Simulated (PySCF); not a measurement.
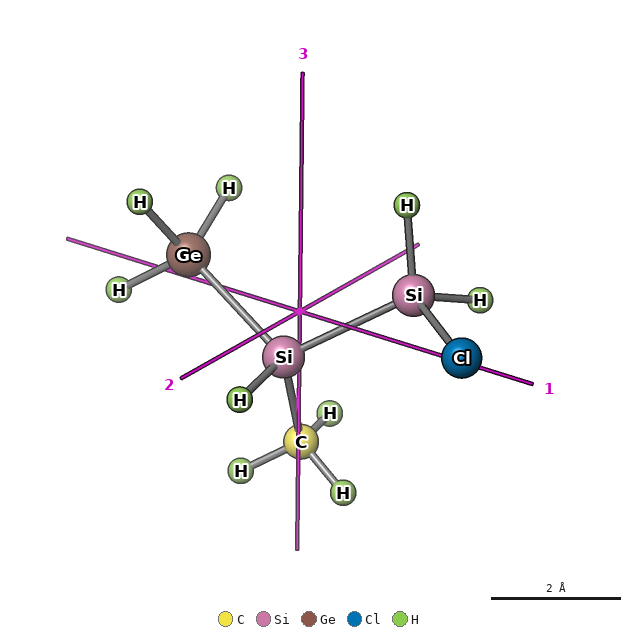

The three principal axes of inertia are drawn and numbered. Depth is shown by fading: the farther an atom, the more it takes the colour of the background. The computed structure is the end point of a GFN2-xTB optimisation. No frequency run is at hand to confirm it as a minimum. Masses are those of the most abundant isotopes; constants are for the rigid equilibrium geometry.

### Which line is the a axis (least moment of inertia), which b and which c?

a is line 1, b is line 3, c is line 2; the moments are 173, 880, 980 u Å².

### Classify the rotor and give the rotational constants (MHz).

An asymmetric top (C1): A = 2929, B = 574, C = 516 MHz. Ray's parameter κ is −0.95, close to the prolate limit.

Timing: the TDDFT wB97X-D/def2-SVPD run behind this (14 atoms in its input) took 76 s of wall time on one thread of Arm Neoverse N1, with a peak memory of 0.92 GiB. The host was shared, so the time is rough.
